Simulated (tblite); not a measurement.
# Geometry relaxation of C3H7NOSi

The run: geometry relaxation of C3H7NOSi. Method and program: GFN2-xTB geometry optimisation, gas phase (tblite 0.8.0).

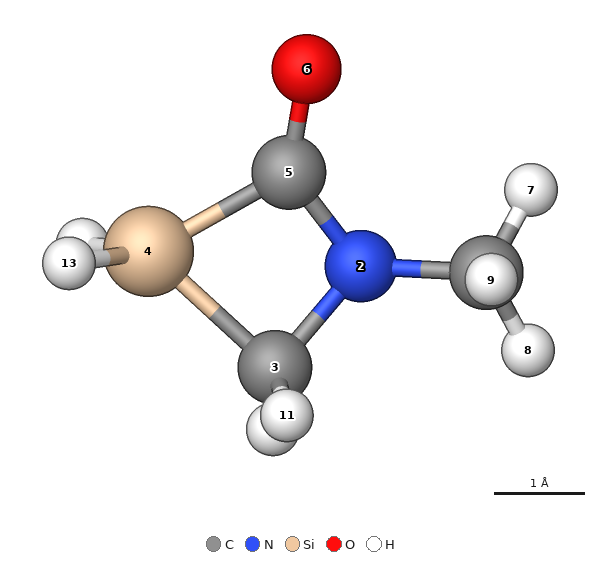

Figure 1. The input geometry (ball-and-stick view, seen at a tilt; atoms are numbered from 1 in the order of the input). Bond lengths as drawn: C–H 1.09 Å, C–N 1.36 to 1.49 Å, C–O 1.21 Å, C–Si 1.80 to 1.91 Å and H–Si 1.49 to 1.51 Å.

Input:
```
{"job": {"xc": "GFN2-xTB", "basis": "xTB", "kind": "relax"}, "charge": 0, "multiplicity": 1}
C      1.879100    -0.076700     0.016400
N      0.466700    -0.147100    -0.323500
C     -0.533500    -0.868100     0.516300
Si    -1.870900     0.282600    -0.217800
C     -0.257700     0.963300    -0.640000
O      0.017500     2.070500    -1.053800
H      2.403900     0.439700    -0.793600
H      2.271000    -1.079900     0.149300
H      1.997800     0.498600     0.940500
H     -0.641900    -1.918800     0.244300
H     -0.371900    -0.756200     1.585000
H     -2.677400    -0.365400    -1.294100
H     -2.687000     0.957800     0.853400
```

The first line tells a small driver script what to run in tblite; the rest is the geometry in Å.

Machine: 1 CPU thread, shared host.

Command:
```bash
OMP_NUM_THREADS=1 python <driver script> task.json out
```

What the program printed:
```
step      E/eV     max force
  0    -507.97234    3.975
  1    -508.17603    2.333
  2    -508.25283    1.753
  3    -508.31337    0.824
  4    -508.37353    0.508
  5    -508.39078    0.413
  6    -508.41503    0.473
  7    -508.43604    0.455
  8    -508.45230    0.259
  9    -508.46086    0.192
 10    -508.46782    0.248
 11    -508.47525    0.253
 12    -508.48237    0.204
 13    -508.48827    0.226
 14    -508.49366    0.210
 15    -508.49963    0.270
 16    -508.50617    0.259
 17    -508.51202    0.221
 18    -508.51617    0.130
 19    -508.51851    0.104
 20    -508.51965    0.072
 21    -508.52029    0.071
 22    -508.52079    0.064
 23    -508.52130    0.062
 24    -508.52188    0.069
 25    -508.52251    0.088
 26    -508.52318    0.072
 27    -508.52382    0.076
 28    -508.52432    0.066
 29    -508.52466    0.058
 30    -508.52493    0.049
 31    -508.52525    0.072
 32    -508.52567    0.092
 33    -508.52615    0.072
 34    -508.52666    0.085
 35    -508.52727    0.093
 36    -508.52825    0.149
 37    -508.53000    0.236
 38    -508.53224    0.263
 39    -508.53437    0.185
 40    -508.53596    0.151
 41    -508.53686    0.184
 42    -508.53789    0.126
 43    -508.53917    0.097
 44    -508.54014    0.087
 45    -508.54109    0.069
 46    -508.54169    0.065
 47    -508.54221    0.055
 48    -508.54251    0.063
 49    -508.54290    0.060
 50    -508.54322    0.053
 51    -508.54349    0.037
 52    -508.54370    0.042
 53    -508.54392    0.042
 54    -508.54413    0.038
 55    -508.54434    0.046
 56    -508.54452    0.039
 57    -508.54465    0.028
 58    -508.54472    0.017
 59    -508.54476    0.015
 60    -508.54479    0.012
 61    -508.54481    0.014
 62    -508.54482    0.009
 63    -508.54483    0.009
 64    -508.54484    0.010
 65    -508.54485    0.011
 66    -508.54486    0.011
 67    -508.54487    0.010
 68    -508.54487    0.009
 69    -508.54488    0.007
 70    -508.54488    0.006
 71    -508.54489    0.003
 72    -508.54489    0.002
```

Trajectory as extended XYZ (Å, eV, eV/Å), 12 frames, from step=0 to step=72:
```
13
Properties=species:S:1:pos:R:3:forces:R:3 step=0 energy=-507.97234
C     1.8791   -0.0767    0.0164   -0.4500   0.0580  -0.2120
N     0.4667   -0.1471   -0.3235    0.0530   0.2890   0.9720
C    -0.5335   -0.8681    0.5163    0.1480  -0.2430  -0.6410
Si   -1.8709    0.2826   -0.2178   -3.6130  -1.2870   1.0450
C    -0.2577    0.9633   -0.6400    1.1470   1.6140  -1.1980
O     0.0175    2.0705   -1.0538    1.2520  -0.0690  -0.1170
H     2.4039    0.4397   -0.7936   -0.0920  -0.1290   0.1480
H     2.2710   -1.0799    0.1493    0.0710  -0.0750  -0.0270
H     1.9978    0.4986    0.9405    0.1640  -0.0630   0.0160
H    -0.6419   -1.9188    0.2443    0.4490  -0.0370   0.1760
H    -0.3719   -0.7562    1.5850    0.2520  -0.1060   0.0170
H    -2.6774   -0.3654   -1.2941    0.2890   0.3200   0.4530
H    -2.6870    0.9578    0.8534    0.3280  -0.2720  -0.6310
13
Properties=species:S:1:pos:R:3:forces:R:3 step=6 energy=-508.41503
C     1.8386   -0.0701    0.0244    0.0260   0.0450   0.0430
N     0.4194   -0.0658   -0.2508    0.1530  -0.1350   0.0980
C    -0.5416   -0.8735    0.4949    0.0180   0.0220   0.0260
Si   -1.9603    0.2227   -0.1742   -0.1800   0.2760  -0.1390
C    -0.2837    1.0228   -0.6816    0.4510  -0.0050   0.1440
O     0.1832    2.0593   -1.0967   -0.1620  -0.0390  -0.1830
H     2.3753    0.4252   -0.7842   -0.1530   0.0530  -0.0560
H     2.2459   -1.0783    0.1356   -0.3110  -0.0020  -0.0670
H     2.0364    0.4854    0.9480    0.0590  -0.0230   0.0440
H    -0.5453   -1.9350    0.2455    0.2510   0.0130  -0.1400
H    -0.3484   -0.7816    1.5628   -0.0470  -0.0830   0.2010
H    -2.7062   -0.3664   -1.2829   -0.0620   0.0080   0.1390
H    -2.7177    0.9559    0.8416   -0.0420  -0.1290  -0.1100
13
Properties=species:S:1:pos:R:3:forces:R:3 step=13 energy=-508.48827
C     1.8482   -0.0667    0.0453   -0.1240   0.0420  -0.0080
N     0.4305   -0.0130   -0.1682   -0.0390   0.0790   0.0960
C    -0.5346   -0.8598    0.5101    0.0740  -0.0320   0.0210
Si   -1.9466    0.2468   -0.1891   -0.0260   0.0300  -0.0410
C    -0.2497    1.0394   -0.6782   -0.0330  -0.0200   0.0250
O     0.2129    2.0359   -1.1852   -0.0690   0.0130  -0.0980
H     2.3200    0.4429   -0.7966    0.1160  -0.1020   0.1060
H     2.1603   -1.1119    0.1093    0.0900   0.1600  -0.0420
H     2.0960    0.4646    0.9728    0.1790  -0.1330  -0.0350
H    -0.4366   -1.9003    0.1940   -0.0810  -0.0160  -0.0480
H    -0.3895   -0.8335    1.5942   -0.0380   0.0000   0.0320
H    -2.7503   -0.3631   -1.2347   -0.0280  -0.0560  -0.0750
H    -2.7650    0.9191    0.8086   -0.0210   0.0350   0.0660
13
Properties=species:S:1:pos:R:3:forces:R:3 step=19 energy=-508.51851
C     1.8586   -0.0569    0.0637    0.0250  -0.0200   0.0000
N     0.4348    0.0600   -0.0744   -0.0020   0.0190   0.0050
C    -0.5351   -0.8420    0.5260    0.0070   0.0290  -0.0220
Si   -1.9547    0.2484   -0.1972    0.0180  -0.0310   0.0100
C    -0.2566    1.0490   -0.6852   -0.0800  -0.0440   0.0310
O     0.1756    2.0141   -1.2732    0.0330  -0.0350  -0.0120
H     2.3390    0.4357   -0.7799   -0.0220   0.0800  -0.0120
H     2.1482   -1.1065    0.0753   -0.0370  -0.0920  -0.0320
H     2.2067    0.4077    0.9898    0.0140   0.0400   0.0590
H    -0.4184   -1.8619    0.1452   -0.0190   0.0550   0.0450
H    -0.4418   -0.8740    1.6167    0.0210  -0.0190  -0.0670
H    -2.7734   -0.3765   -1.2271    0.0310  -0.0320  -0.0520
H    -2.7872    0.9033    0.8026    0.0110   0.0500   0.0450
13
Properties=species:S:1:pos:R:3:forces:R:3 step=26 energy=-508.52318
C     1.8575   -0.0557    0.0700    0.0040   0.0130  -0.0130
N     0.4341    0.0789   -0.0479   -0.0380  -0.0110  -0.0060
C    -0.5331   -0.8349    0.5311   -0.0680  -0.0120   0.0220
Si   -1.9586    0.2449   -0.1944    0.0250   0.0120  -0.0060
C    -0.2607    1.0455   -0.6874   -0.0440  -0.0060   0.0000
O     0.1743    1.9945   -1.2994    0.0100   0.0080  -0.0150
H     2.3251    0.4600   -0.7668    0.0140   0.0190  -0.0420
H     2.1243   -1.1131    0.0512    0.0320  -0.0010  -0.0280
H     2.2273    0.3899    0.9980   -0.0200  -0.0280   0.0630
H    -0.4149   -1.8486    0.1381    0.0130   0.0050   0.0050
H    -0.4432   -0.8871    1.6189    0.0090  -0.0020   0.0170
H    -2.7572   -0.3900   -1.2394    0.0360   0.0120   0.0340
H    -2.7791    0.9161    0.8102    0.0280  -0.0090  -0.0330
13
Properties=species:S:1:pos:R:3:forces:R:3 step=32 energy=-508.52567
C     1.8524   -0.0532    0.0687    0.0230  -0.0150   0.0060
N     0.4283    0.0796   -0.0450    0.0290  -0.0210   0.0000
C    -0.5371   -0.8337    0.5395   -0.0130  -0.0050   0.0000
Si   -1.9555    0.2462   -0.1921   -0.0330  -0.0040   0.0130
C    -0.2669    1.0427   -0.6906    0.0830   0.0290  -0.0270
O     0.1731    1.9849   -1.3111   -0.0220  -0.0210   0.0090
H     2.3158    0.4814   -0.7609   -0.0020   0.0260   0.0500
H     2.1280   -1.1091    0.0232   -0.0020   0.0240  -0.0240
H     2.2159    0.3663    1.0140   -0.0090  -0.0230  -0.0370
H    -0.4190   -1.8460    0.1437    0.0080  -0.0150   0.0010
H    -0.4401   -0.8906    1.6265   -0.0020   0.0240   0.0100
H    -2.7342   -0.3971   -1.2420   -0.0310  -0.0070   0.0020
H    -2.7652    0.9290    0.8083   -0.0290   0.0080  -0.0040
13
Properties=species:S:1:pos:R:3:forces:R:3 step=39 energy=-508.53437
C     1.8559   -0.0598    0.0617   -0.0190   0.0730   0.0140
N     0.4299    0.0654   -0.0431    0.0090   0.0190  -0.0600
C    -0.5454   -0.8269    0.5652    0.1170   0.0530  -0.0240
Si   -1.9599    0.2524   -0.1819    0.0490   0.0090  -0.0440
C    -0.2571    1.0190   -0.7106   -0.1580  -0.0850   0.0460
O     0.1798    1.9391   -1.3628    0.0630   0.0350  -0.0070
H     2.3067    0.6200   -0.6625   -0.0320  -0.0400   0.0090
H     2.1769   -1.0841   -0.1437   -0.0570   0.0240  -0.0140
H     2.1895    0.2260    1.0624    0.0610  -0.0490   0.0720
H    -0.4237   -1.8460    0.1858   -0.0620   0.0020   0.0540
H    -0.4456   -0.8578    1.6540    0.0140  -0.0010  -0.0290
H    -2.7257   -0.4283   -1.2208   -0.0330   0.0200   0.0300
H    -2.7857    0.9814    0.7786    0.0480  -0.0620  -0.0450
13
Properties=species:S:1:pos:R:3:forces:R:3 step=45 energy=-508.54109
C     1.8570   -0.0536    0.0662    0.0270  -0.0130  -0.0280
N     0.4331    0.0654   -0.0445   -0.0140   0.0300   0.0320
C    -0.5393   -0.8172    0.5760   -0.0150  -0.0010   0.0160
Si   -1.9551    0.2485   -0.1872    0.0180  -0.0010  -0.0370
C    -0.2567    1.0066   -0.7267   -0.0450  -0.0290   0.0170
O     0.1871    1.9166   -1.3890    0.0140   0.0510  -0.0200
H     2.2992    0.6856   -0.6031    0.0070  -0.0240   0.0580
H     2.1795   -1.0542   -0.2333    0.0140  -0.0060   0.0040
H     2.1939    0.1345    1.0921   -0.0410  -0.0100  -0.0540
H    -0.4359   -1.8455    0.2176    0.0120   0.0080   0.0030
H    -0.4402   -0.8355    1.6642    0.0180   0.0230   0.0110
H    -2.7399   -0.4410   -1.2028   -0.0260  -0.0150  -0.0190
H    -2.7871    0.9902    0.7528    0.0300  -0.0140   0.0190
13
Properties=species:S:1:pos:R:3:forces:R:3 step=52 energy=-508.54370
C     1.8553   -0.0580    0.0634    0.0060   0.0180   0.0020
N     0.4318    0.0681   -0.0439   -0.0060  -0.0050  -0.0110
C    -0.5398   -0.8065    0.5883   -0.0110  -0.0160  -0.0060
Si   -1.9553    0.2446   -0.1993    0.0150  -0.0280   0.0200
C    -0.2576    0.9995   -0.7401   -0.0060  -0.0130  -0.0040
O     0.1871    1.9055   -1.4081    0.0030   0.0220  -0.0130
H     2.2991    0.7319   -0.5410    0.0240  -0.0040  -0.0080
H     2.1911   -1.0317   -0.3052   -0.0220   0.0050   0.0050
H     2.1783    0.0585    1.1017   -0.0030  -0.0190   0.0150
H    -0.4362   -1.8399    0.2450    0.0190   0.0020  -0.0010
H    -0.4336   -0.8098    1.6770   -0.0210   0.0300  -0.0200
H    -2.7516   -0.4579   -1.1990    0.0060   0.0020  -0.0010
H    -2.7730    0.9963    0.7435   -0.0050   0.0060   0.0220
13
Properties=species:S:1:pos:R:3:forces:R:3 step=58 energy=-508.54472
C     1.8550   -0.0584    0.0637   -0.0110  -0.0080   0.0020
N     0.4319    0.0714   -0.0489   -0.0040   0.0040  -0.0010
C    -0.5375   -0.8029    0.5873   -0.0040   0.0000  -0.0070
Si   -1.9560    0.2392   -0.2015    0.0010   0.0100  -0.0060
C    -0.2600    0.9983   -0.7484    0.0020   0.0170  -0.0020
O     0.1817    1.9066   -1.4157   -0.0120  -0.0090  -0.0020
H     2.3095    0.7414   -0.5188    0.0060   0.0080   0.0040
H     2.1870   -1.0246   -0.3263    0.0000  -0.0150  -0.0030
H     2.1688    0.0259    1.1079    0.0030   0.0060   0.0060
H    -0.4231   -1.8383    0.2553    0.0020  -0.0050   0.0110
H    -0.4411   -0.7884    1.6764    0.0100  -0.0050  -0.0080
H    -2.7561   -0.4636   -1.1981    0.0080   0.0060   0.0090
H    -2.7643    0.9938    0.7494    0.0000  -0.0100  -0.0040
13
Properties=species:S:1:pos:R:3:forces:R:3 step=65 energy=-508.54485
C     1.8543   -0.0595    0.0638    0.0010  -0.0020   0.0020
N     0.4317    0.0720   -0.0517    0.0020   0.0020  -0.0010
C    -0.5371   -0.8027    0.5851    0.0040   0.0030   0.0010
Si   -1.9554    0.2399   -0.2014   -0.0070   0.0060  -0.0030
C    -0.2607    1.0010   -0.7482    0.0010   0.0040  -0.0060
O     0.1790    1.9099   -1.4160   -0.0030  -0.0090   0.0060
H     2.3127    0.7371   -0.5203   -0.0010   0.0010  -0.0040
H     2.1846   -1.0288   -0.3207    0.0000  -0.0020   0.0000
H     2.1670    0.0303    1.1081   -0.0020  -0.0030   0.0040
H    -0.4215   -1.8390    0.2564    0.0010  -0.0010  -0.0070
H    -0.4390   -0.7879    1.6738    0.0060   0.0030   0.0060
H    -2.7553   -0.4616   -1.1983    0.0020   0.0010  -0.0010
H    -2.7648    0.9897    0.7518   -0.0040  -0.0020   0.0010
13
Properties=species:S:1:pos:R:3:forces:R:3 step=72 energy=-508.54489
C     1.8543   -0.0599    0.0641    0.0010   0.0000   0.0000
N     0.4319    0.0731   -0.0521    0.0000   0.0000  -0.0010
C    -0.5363   -0.8019    0.5849    0.0000   0.0000   0.0000
Si   -1.9557    0.2407   -0.2008   -0.0010   0.0010   0.0010
C    -0.2611    1.0018   -0.7483    0.0000   0.0020   0.0010
O     0.1779    1.9105   -1.4166    0.0000  -0.0010  -0.0010
H     2.3140    0.7342   -0.5225    0.0000  -0.0010   0.0010
H     2.1832   -1.0311   -0.3170   -0.0010   0.0020   0.0000
H     2.1660    0.0321    1.1087    0.0000   0.0000  -0.0020
H    -0.4211   -1.8377    0.2541    0.0000   0.0000   0.0000
H    -0.4359   -0.7880    1.6735   -0.0010  -0.0010   0.0010
H    -2.7542   -0.4603   -1.1992    0.0020   0.0000   0.0000
H    -2.7673    0.9871    0.7532   -0.0010   0.0000   0.0000
```

Summary:

```tsv
quantity	value
outcome	converged
total energy	−508.5449 eV
wall time	0.59 s
peak memory	0.18 GiB
```

Hardware: one thread of Arm Neoverse N1. The machine was shared with other jobs.
